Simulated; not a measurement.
# Te2Pt monolayer (1T): optical mode 6 A2u to Bu single part against strain, fitted and tested on a withheld row

System: Te2Pt monolayer (1T), 1 Pt and 2 Te in the cell.

Method: DFT LDA, scalar-relativistic, plane waves, PAW; PAW set soft_1. Settings shared by all rows: cutoff 420 eV. The width is clamped, so the contraction across the strain that a free sheet shows is left out. These are harmonic frequencies at zero temperature: anharmonic shifts, linewidths and thermal expansion are left out. Spin-orbit coupling is left out, which can matter for the heavy elements here. The starting cell was built on a prototype and not taken from a measurement. The PAW files were made for PBE; the program adapts parts of them to the functional of the run, but their partial waves stay those of PBE, an approximation that was not tested in this session. Only the zone centre was solved, so an instability at another wavevector cannot show here.

Optical modes are counted from below at rest and tracked from member to member by their patterns, and modes that stay within 0.3 cm⁻¹ of each other stand once; the cell is clamped and the atoms are relaxed.

The table, with one value held back:

| strain (%) | optical mode 6 A2u to Bu single part (cm⁻¹) |
| --- | --- |
| -3 | 187.37 |
| -2 | 186.91 |
| -1 | 186.30 |
| 0 | 185.61 |
| 1 | 184.79 |
| 2 | 183.88 |
| 3 | ? |
| 4 | 181.76 |
| 5 | 180.56 |

**Question.** Choose a law, fit it, and give the withheld optical mode 6 A2u to Bu single part (strain = 3 %).

**Law.** A mode that keeps its pattern shifts smoothly with strain, linearly at first; a cubic holds the slope and its change. In symbols, ω = c0 + c1 x + c2 x² + c3 x³, x in %, with optical mode 6 A2u to Bu single part in cm⁻¹.

**Fit.** Least squares on 8 rows gives c0 = 185.605, c1 = -0.75842, c2 = -0.053998 and c3 = 7.8321e-4.

| strain (%) | computed | fit | computed − fit |
| --- | --- | --- | --- |
| -3 | 187.37 | 187.373 | -0.003 |
| -2 | 186.91 | 186.900 | 0.010 |
| -1 | 186.30 | 186.309 | -0.009 |
| 0 | 185.61 | 185.605 | 0.005 |
| 1 | 184.79 | 184.793 | -0.003 |
| 2 | 183.88 | 183.878 | 0.002 |
| 4 | 181.76 | 181.757 | 0.003 |
| 5 | 180.56 | 180.561 | -0.001 |

At zero strain the mode shifts by -0.758 cm⁻¹, or -0.409 %, for each percent of strain.

**Prediction.** At strain = 3 % the law predicts 182.865 cm⁻¹. The computed value is 182.87 cm⁻¹, within one unit of its last digit of the prediction. The row lies between fitted rows, so this is an interpolation. The miss is of the size of the rounding of the printed values.

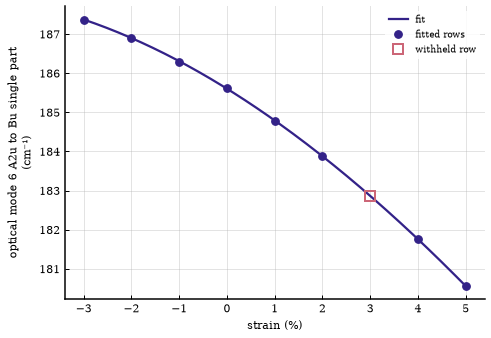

The rows, the fitted law and the withheld row.

Wall times in the study that this comes from, which may hold more runs than are used here (LDA, Te2Pt, 3 atoms, cutoff 420 eV), all on 4 threads of Arm Neoverse V2, shared host:

| run | k-mesh | runs | wall time |
| --- | --- | --- | --- |
| cell relaxation | 6×6×1 | 1 | 9.1 s |
| cell relaxation | 9×9×1 | 2 | 7.8 to 15 s each |
| DFPT phonons | 9×9×1 | 9 | 67 s to 1.9 min each |
| relaxation of atoms | 9×9×1 | 8 | 26 to 30 s each |

[Hosts, paths, dates, database ids (printed as entryN), source tags and the programs' standing remarks are cut or masked in the printed files.]
